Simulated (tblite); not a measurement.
## Geometry relaxation of C₆H₈O₃Si (part 1 of 4)

System: C₆H₈O₃Si.
Method: GFN2-xTB geometry optimisation, gas phase (tblite 0.8.0).

It belongs to a series of runs on one base structure; here: H on C replaced by COOH.

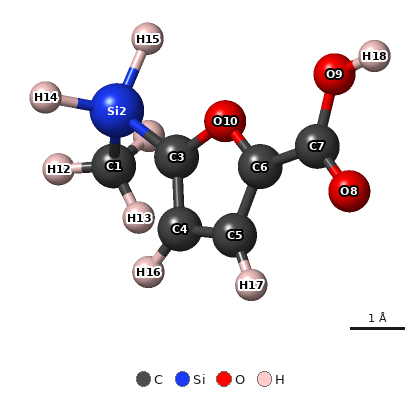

*The input geometry (ball-and-stick view, seen at a tilt; atoms are numbered from 1 in the order of the input).*

Bond lengths as drawn: C–C 1.38 to 1.46 Å, C–H 1.08 to 1.12 Å, C–O 1.24 to 1.38 Å, C–Si 1.83 to 1.89 Å, H–O 1.04 Å and H–Si 1.45 to 1.49 Å.

**Results in brief**

```tsv
quantity	value
outcome	converged
total energy	−839.4246 eV
hardware	1 CPU thread, shared host
wall time	1.6 s
peak memory	0.18 GiB
```

**Input**
```
{"job": {"kind": "relax", "xc": "GFN2-xTB", "basis": "xTB"}, "charge": 0, "multiplicity": 1}
C      3.254400    -0.127700     0.325900
Si     1.858700     1.146700     0.305400
C      0.326400     0.270800    -0.194700
C      0.132000    -0.643000    -1.210700
C     -1.221100    -0.987300    -1.156900
C     -1.784800    -0.239900    -0.135300
C     -3.188700    -0.254600     0.282600
O     -4.040600    -0.973900    -0.269200
O     -3.519400     0.566500     1.341800
O     -0.847200     0.493500     0.421600
H      3.417300    -0.347500     1.416500
H      4.166100     0.288300    -0.120800
H      2.866100    -1.026000    -0.165400
H      2.183900     2.280300    -0.539300
H      1.702700     1.683700     1.690800
H      0.887900    -1.042700    -1.878000
H     -1.707900    -1.689300    -1.819900
H     -4.494400     0.608500     1.694100
```

The first line tells a small driver script what to run in tblite; the rest is the geometry in Å.

Launched with:
```bash
OMP_NUM_THREADS=1 python <driver script> task.json out
```

**Output**
```
step      E/eV     max force
  0    -838.88611    2.692
  1    -839.09565    2.925
  2    -839.19479    1.048
  3    -839.24796    0.684
  4    -839.32202    0.458
  5    -839.34510    0.349
  6    -839.36192    0.246
  7    -839.36781    0.177
  8    -839.37149    0.182
  9    -839.37423    0.137
 10    -839.37629    0.126
 11    -839.37765    0.089
 12    -839.37885    0.100
 13    -839.38007    0.125
 14    -839.38120    0.099
 15    -839.38201    0.075
 16    -839.38258    0.051
 17    -839.38308    0.074
 18    -839.38356    0.073
 19    -839.38390    0.040
 20    -839.38416    0.047
 21    -839.38446    0.058
 22    -839.38487    0.090
 23    -839.38539    0.094
 24    -839.38591    0.059
 25    -839.38636    0.056
 26    -839.38678    0.055
 27    -839.38726    0.072
 28    -839.38783    0.081
 29    -839.38853    0.084
 30    -839.38934    0.068
 31    -839.39009    0.067
 32    -839.39063    0.068
 33    -839.39100    0.055
 34    -839.39142    0.055
 35    -839.39203    0.075
 36    -839.39278    0.084
 37    -839.39347    0.070
 38    -839.39403    0.050
 39    -839.39454    0.057
 40    -839.39513    0.081
 41    -839.39569    0.063
 42    -839.39605    0.038
 43    -839.39628    0.034
 44    -839.39654    0.057
 45    -839.39685    0.066
 46    -839.39717    0.046
 47    -839.39746    0.050
 48    -839.39775    0.043
 49    -839.39806    0.061
 50    -839.39841    0.048
 51    -839.39864    0.032
 52    -839.39886    0.038
 53    -839.39920    0.074
 54    -839.39979    0.102
 55    -839.40061    0.099
 56    -839.40148    0.091
 57    -839.40108    0.166
 58    -839.40284    0.071
 59    -839.40348    0.064
 60    -839.40514    0.066
 61    -839.40563    0.058
 62    -839.40646    0.055
 63    -839.40718    0.075
 64    -839.40837    0.091
 65    -839.40934    0.093
 66    -839.41008    0.080
 67    -839.41065    0.115
 68    -839.41141    0.073
 69    -839.41259    0.062
 70    -839.41347    0.078
 71    -839.41445    0.076
 72    -839.41537    0.082
 73    -839.41664    0.065
 74    -839.41764    0.094
 75    -839.41827    0.104
 76    -839.41897    0.071
 77    -839.41963    0.045
 78    -839.41998    0.042
 79    -839.42051    0.049
 80    -839.42084    0.042
 81    -839.42106    0.026
 82    -839.42118    0.022
 83    -839.42130    0.030
 84    -839.42142    0.040
 85    -839.42159    0.041
 86    -839.42178    0.030
 87    -839.42197    0.027
 88    -839.42210    0.024
 89    -839.42219    0.023
 90    -839.42228    0.024
 91    -839.42242    0.035
 92    -839.42261    0.049
 93    -839.42286    0.056
 94    -839.42313    0.046
 95    -839.42335    0.025
 96    -839.42349    0.028
 97    -839.42359    0.034
 98    -839.42370    0.036
 99    -839.42383    0.032
100    -839.42398    0.024
101    -839.42407    0.016
102    -839.42412    0.016
103    -839.42416    0.018
104    -839.42421    0.020
105    -839.42427    0.015
106    -839.42430    0.013
107    -839.42433    0.014
108    -839.42435    0.013
109    -839.42437    0.016
110    -839.42442    0.016
111    -839.42446    0.013
112    -839.42450    0.014
113    -839.42453    0.013
114    -839.42456    0.013
115    -839.42459    0.011
116    -839.42462    0.010
```

**Trajectory as extended XYZ (Å, eV, eV/Å), 45 of the 117 frames kept, from step=0 to step=116**
```
18
Properties=species:S:1:pos:R:3:forces:R:3 step=0 energy=-838.88611
C     3.2544   -0.1277    0.3259   -0.2490   0.0400   0.9050
Si    1.8587    1.1467    0.3054    0.6530   0.9420   1.1750
C     0.3264    0.2708   -0.1947   -0.8190  -0.4120  -0.4530
C     0.1320   -0.6430   -1.2107    0.0880  -0.1720   0.0920
C    -1.2211   -0.9873   -1.1569   -0.3100  -0.4660  -0.6650
C    -1.7848   -0.2399   -0.1353   -0.9010  -0.7740  -0.5520
C    -3.1887   -0.2546    0.2826   -2.5290  -0.8460   0.0040
O    -4.0406   -0.9739   -0.2692    1.8390   1.5800   1.1690
O    -3.5194    0.5665    1.3418   -0.7230  -0.2770  -0.1450
O    -0.8472    0.4935    0.4216    0.8140   1.0420   0.8830
H     3.4173   -0.3475    1.4165    0.2390  -0.0740  -1.2080
H     4.1661    0.2883   -0.1208   -0.3450  -0.6200   0.2090
H     2.8661   -1.0260   -0.1654    0.7440   0.1360   0.0920
H     2.1839    2.2803   -0.5393   -0.0510   0.1950  -0.3360
H     1.7027    1.6837    1.6908   -0.1130  -0.1370  -0.3960
H     0.8879   -1.0427   -1.8780   -0.3570   0.2110   0.2610
H    -1.7079   -1.6893   -1.8199   -0.0520   0.2440   0.3180
H    -4.4944    0.6085    1.6941    2.0740  -0.6120  -1.3540
18
Properties=species:S:1:pos:R:3:forces:R:3 step=3 energy=-839.24796
C     3.2425   -0.1219    0.3453   -0.1730   0.1290  -0.0520
Si    1.8715    1.1755    0.3393   -0.0960   0.1630  -0.0710
C     0.3176    0.2717   -0.2012   -0.0850   0.0880   0.0170
C     0.1240   -0.6517   -1.2058   -0.0660   0.1280   0.2380
C    -1.2324   -0.9904   -1.1656   -0.2930  -0.0150   0.0370
C    -1.8056   -0.2518   -0.1401    0.0100   0.0840   0.1120
C    -3.2193   -0.2499    0.3042   -0.0470  -0.4490  -0.4670
O    -4.0308   -0.9577   -0.2560    0.0710   0.3490   0.3700
O    -3.5164    0.5602    1.3317    0.6510   0.2070   0.0300
O    -0.8426    0.5095    0.4351   -0.1260  -0.0550  -0.0980
H     3.4330   -0.3569    1.3830    0.3100  -0.2610   0.0460
H     4.1512    0.2606   -0.1106   -0.0270  -0.2500   0.0560
H     2.8987   -1.0196   -0.1607    0.3220  -0.0200  -0.0050
H     2.1815    2.2888   -0.5541   -0.0510   0.0680  -0.1560
H     1.6957    1.6828    1.6848   -0.1580   0.1550   0.2850
H     0.8765   -1.0352   -1.8699   -0.1300   0.0560   0.0600
H    -1.7178   -1.6884   -1.8151   -0.1940   0.0020   0.0640
H    -4.4362    0.5809    1.6441    0.0820  -0.3790  -0.4650
18
Properties=species:S:1:pos:R:3:forces:R:3 step=5 energy=-839.34510
C     3.2254   -0.1106    0.3509    0.1610  -0.1420   0.1200
Si    1.8665    1.2004    0.3499   -0.1450  -0.0230  -0.1260
C     0.3128    0.2847   -0.1984   -0.3330  -0.0880  -0.0070
C     0.1083   -0.6517   -1.1905    0.0890   0.1600   0.0050
C    -1.2524   -0.9863   -1.1609    0.0910  -0.2640  -0.2090
C    -1.8116   -0.2515   -0.1355    0.0730  -0.0790  -0.1430
C    -3.2105   -0.2569    0.2989    0.2440   0.0010  -0.1380
O    -4.0473   -0.9443   -0.2370   -0.0950   0.1130   0.1870
O    -3.4642    0.5693    1.3248   -0.0470  -0.0350   0.0030
O    -0.8561    0.5108    0.4330    0.0550   0.2150   0.1530
H     3.4647   -0.3820    1.3711    0.0700  -0.0960   0.1470
H     4.1426    0.2288   -0.1018    0.2090   0.1750  -0.1180
H     2.9387   -1.0185   -0.1592   -0.1160  -0.1420  -0.1140
H     2.1762    2.2985   -0.5738   -0.0650  -0.0180  -0.0250
H     1.6796    1.6948    1.7040   -0.1150   0.1370   0.1580
H     0.8606   -1.0269   -1.8607   -0.1370   0.0240   0.0660
H    -1.7406   -1.6908   -1.8104   -0.0780   0.1370   0.1770
H    -4.4015    0.5385    1.5840    0.1380  -0.0750  -0.1350
18
Properties=species:S:1:pos:R:3:forces:R:3 step=8 energy=-839.37149
C     3.2343   -0.1179    0.3571    0.0460  -0.0130  -0.0180
Si    1.8569    1.2012    0.3500    0.1030  -0.0980   0.1130
C     0.2976    0.2899   -0.1940    0.0660   0.0570   0.0070
C     0.1059   -0.6431   -1.1888    0.0190   0.0340  -0.0120
C    -1.2474   -0.9946   -1.1649    0.0100   0.0310   0.0350
C    -1.8068   -0.2556   -0.1438   -0.0330   0.0090  -0.0070
C    -3.1957   -0.2566    0.2917   -0.0600   0.0240   0.0430
O    -4.0576   -0.9326   -0.2186    0.0030  -0.0100  -0.0060
O    -3.4452    0.5688    1.3200    0.0590   0.0260   0.0150
O    -0.8647    0.5193    0.4366   -0.0690  -0.0500  -0.0780
H     3.4793   -0.3969    1.3782    0.0200  -0.0320  -0.0150
H     4.1519    0.2330   -0.1057   -0.0260   0.0690   0.0220
H     2.9417   -1.0255   -0.1651   -0.0300   0.0430   0.0170
H     2.1680    2.2987   -0.5814   -0.0790  -0.0880   0.0340
H     1.6650    1.7080    1.7155   -0.0670   0.0270  -0.1130
H     0.8500   -1.0232   -1.8554    0.0810   0.0020  -0.0400
H    -1.7576   -1.6870   -1.8002   -0.0610  -0.0250   0.0150
H    -4.3845    0.5202    1.5572    0.0180  -0.0060  -0.0130
18
Properties=species:S:1:pos:R:3:forces:R:3 step=11 energy=-839.37765
C     3.2430   -0.1223    0.3586   -0.0340   0.0320   0.0280
Si    1.8638    1.1897    0.3596   -0.0380  -0.0030  -0.0260
C     0.2972    0.2950   -0.1934   -0.0070  -0.0380  -0.0380
C     0.1090   -0.6372   -1.1911   -0.0090  -0.0500  -0.0200
C    -1.2441   -0.9960   -1.1655   -0.0360   0.0260  -0.0250
C    -1.8088   -0.2566   -0.1485    0.0130   0.0140  -0.0070
C    -3.1957   -0.2543    0.2927    0.0030  -0.0300  -0.0250
O    -4.0606   -0.9301   -0.2134   -0.0080   0.0010   0.0050
O    -3.4373    0.5711    1.3210   -0.0110   0.0100   0.0070
O    -0.8708    0.5197    0.4315    0.0690   0.0370   0.0070
H     3.4859   -0.4051    1.3793    0.0560  -0.0420  -0.0300
H     4.1535    0.2444   -0.1052   -0.0140  -0.0080   0.0240
H     2.9375   -1.0234   -0.1661    0.0470   0.0220  -0.0050
H     2.1561    2.2867   -0.5782   -0.0360  -0.0780   0.0240
H     1.6526    1.7160    1.7074   -0.0490   0.0350   0.0150
H     0.8555   -1.0208   -1.8573    0.0180   0.0460   0.0190
H    -1.7675   -1.6872   -1.7940    0.0290  -0.0110   0.0070
H    -4.3780    0.5168    1.5509    0.0070   0.0350   0.0410
18
Properties=species:S:1:pos:R:3:forces:R:3 step=13 energy=-839.38007
C     3.2438   -0.1214    0.3613    0.0140  -0.0140   0.0220
Si    1.8644    1.1842    0.3636   -0.1250  -0.0010   0.0110
C     0.2977    0.2944   -0.1966   -0.0130  -0.0400  -0.0060
C     0.1087   -0.6384   -1.1929    0.0020  -0.0290  -0.0300
C    -1.2456   -0.9940   -1.1677   -0.0050  -0.0050  -0.0230
C    -1.8092   -0.2550   -0.1503    0.0360   0.0290  -0.0040
C    -3.1959   -0.2548    0.2924    0.0350   0.0300   0.0050
O    -4.0630   -0.9295   -0.2111    0.0070   0.0050   0.0140
O    -3.4333    0.5730    1.3216   -0.0340  -0.0370  -0.0350
O    -0.8690    0.5218    0.4287    0.0150   0.0050   0.0050
H     3.4940   -0.4126    1.3765    0.0410  -0.0300   0.0230
H     4.1521    0.2483   -0.1024    0.0140   0.0110   0.0010
H     2.9404   -1.0200   -0.1666    0.0310  -0.0120  -0.0330
H     2.1474    2.2747   -0.5752    0.0040   0.0070  -0.0460
H     1.6424    1.7225    1.7040   -0.0390   0.0210   0.0380
H     0.8604   -1.0160   -1.8572   -0.0140   0.0220   0.0120
H    -1.7699   -1.6887   -1.7910    0.0270  -0.0100  -0.0120
H    -4.3740    0.5177    1.5510    0.0030   0.0470   0.0580
18
Properties=species:S:1:pos:R:3:forces:R:3 step=16 energy=-839.38258
C     3.2458   -0.1216    0.3661    0.0060  -0.0080   0.0030
Si    1.8552    1.1779    0.3696    0.0380   0.0180   0.0260
C     0.2974    0.2893   -0.2002    0.0020  -0.0070   0.0260
C     0.1080   -0.6416   -1.1970   -0.0060   0.0180   0.0090
C    -1.2472   -0.9921   -1.1716    0.0080  -0.0170   0.0020
C    -1.8077   -0.2510   -0.1532   -0.0310  -0.0110  -0.0190
C    -3.1944   -0.2531    0.2916   -0.0130   0.0220   0.0060
O    -4.0629   -0.9286   -0.2082    0.0260  -0.0110  -0.0140
O    -3.4318    0.5735    1.3207    0.0170   0.0300   0.0210
O    -0.8661    0.5234    0.4257   -0.0370  -0.0350  -0.0060
H     3.5063   -0.4232    1.3763    0.0000  -0.0020   0.0130
H     4.1515    0.2548   -0.0991   -0.0110   0.0240   0.0090
H     2.9467   -1.0174   -0.1706    0.0270  -0.0020  -0.0150
H     2.1386    2.2624   -0.5769    0.0110   0.0140  -0.0400
H     1.6270    1.7310    1.7041   -0.0330  -0.0090   0.0200
H     0.8652   -1.0099   -1.8576   -0.0110  -0.0320  -0.0330
H    -1.7697   -1.6918   -1.7899    0.0000  -0.0070  -0.0300
H    -4.3707    0.5244    1.5585    0.0070   0.0150   0.0230
18
Properties=species:S:1:pos:R:3:forces:R:3 step=18 energy=-839.38356
C     3.2472   -0.1226    0.3684   -0.0110   0.0180   0.0020
Si    1.8532    1.1773    0.3737    0.0670   0.0170  -0.0230
C     0.2971    0.2866   -0.1990    0.0030   0.0010   0.0100
C     0.1078   -0.6419   -1.1985   -0.0040   0.0030   0.0210
C    -1.2475   -0.9932   -1.1732   -0.0010  -0.0020  -0.0080
C    -1.8090   -0.2504   -0.1561   -0.0170  -0.0240  -0.0140
C    -3.1944   -0.2504    0.2918   -0.0160  -0.0180  -0.0120
O    -4.0605   -0.9290   -0.2080   -0.0110   0.0020   0.0010
O    -3.4308    0.5755    1.3215    0.0200   0.0340   0.0150
O    -0.8677    0.5212    0.4245    0.0050  -0.0080   0.0100
H     3.5108   -0.4272    1.3778   -0.0150   0.0050  -0.0140
H     4.1508    0.2592   -0.0973   -0.0120   0.0210   0.0190
H     2.9515   -1.0169   -0.1738    0.0230   0.0150   0.0070
H     2.1368    2.2596   -0.5816    0.0000  -0.0310   0.0130
H     1.6185    1.7334    1.7065   -0.0210  -0.0150   0.0040
H     0.8652   -1.0103   -1.8600   -0.0260  -0.0250  -0.0140
H    -1.7690   -1.6933   -1.7922    0.0020   0.0040  -0.0240
H    -4.3689    0.5288    1.5640    0.0170   0.0020   0.0060
18
Properties=species:S:1:pos:R:3:forces:R:3 step=21 energy=-839.38446
C     3.2482   -0.1215    0.3709    0.0140   0.0100  -0.0050
Si    1.8558    1.1774    0.3762   -0.0530  -0.0240   0.0010
C     0.2976    0.2844   -0.1970    0.0010  -0.0110  -0.0100
C     0.1075   -0.6426   -1.1983   -0.0020  -0.0130   0.0010
C    -1.2482   -0.9942   -1.1759    0.0010   0.0090  -0.0030
C    -1.8110   -0.2517   -0.1594    0.0200   0.0010   0.0200
C    -3.1953   -0.2490    0.2916    0.0080  -0.0040   0.0010
O    -4.0613   -0.9285   -0.2066   -0.0370   0.0190   0.0250
O    -3.4270    0.5798    1.3220    0.0070  -0.0170  -0.0350
O    -0.8689    0.5181    0.4242    0.0100  -0.0040   0.0070
H     3.5139   -0.4310    1.3776   -0.0180   0.0100   0.0080
H     4.1493    0.2663   -0.0930    0.0220   0.0250   0.0130
H     2.9588   -1.0146   -0.1761    0.0010   0.0090  -0.0010
H     2.1349    2.2532   -0.5848    0.0130  -0.0020   0.0040
H     1.6076    1.7340    1.7080    0.0030  -0.0210  -0.0220
H     0.8618   -1.0128   -1.8632   -0.0190  -0.0100   0.0070
H    -1.7684   -1.6941   -1.7971    0.0100   0.0180  -0.0140
H    -4.3639    0.5329    1.5691    0.0200   0.0050   0.0030
18
Properties=species:S:1:pos:R:3:forces:R:3 step=24 energy=-839.38591
C     3.2520   -0.1164    0.3740    0.0160   0.0000  -0.0010
Si    1.8526    1.1730    0.3785   -0.0510  -0.0280   0.0090
C     0.2982    0.2778   -0.1952   -0.0200  -0.0330  -0.0140
C     0.1064   -0.6466   -1.1976   -0.0120  -0.0140  -0.0390
C    -1.2496   -0.9940   -1.1808   -0.0130  -0.0050   0.0170
C    -1.8117   -0.2552   -0.1616   -0.0190   0.0010   0.0150
C    -3.1964   -0.2487    0.2903   -0.0070   0.0230   0.0190
O    -4.0703   -0.9239   -0.1996    0.0080   0.0030   0.0030
O    -3.4185    0.5861    1.3176    0.0180   0.0030   0.0140
O    -0.8683    0.5114    0.4257   -0.0230  -0.0250  -0.0100
H     3.5139   -0.4343    1.3787   -0.0080   0.0200   0.0250
H     4.1513    0.2847   -0.0821    0.0270   0.0040   0.0170
H     2.9718   -1.0077   -0.1801    0.0030   0.0110  -0.0210
H     2.1347    2.2408   -0.5881    0.0120   0.0310  -0.0070
H     1.5896    1.7296    1.7064    0.0160  -0.0080  -0.0080
H     0.8520   -1.0207   -1.8679    0.0520  -0.0060  -0.0040
H    -1.7649   -1.6911   -1.8092   -0.0110   0.0210   0.0010
H    -4.3515    0.5416    1.5793    0.0130   0.0020  -0.0170
```

Hardware: one thread of Arm Neoverse N1. The machine was shared with other jobs.
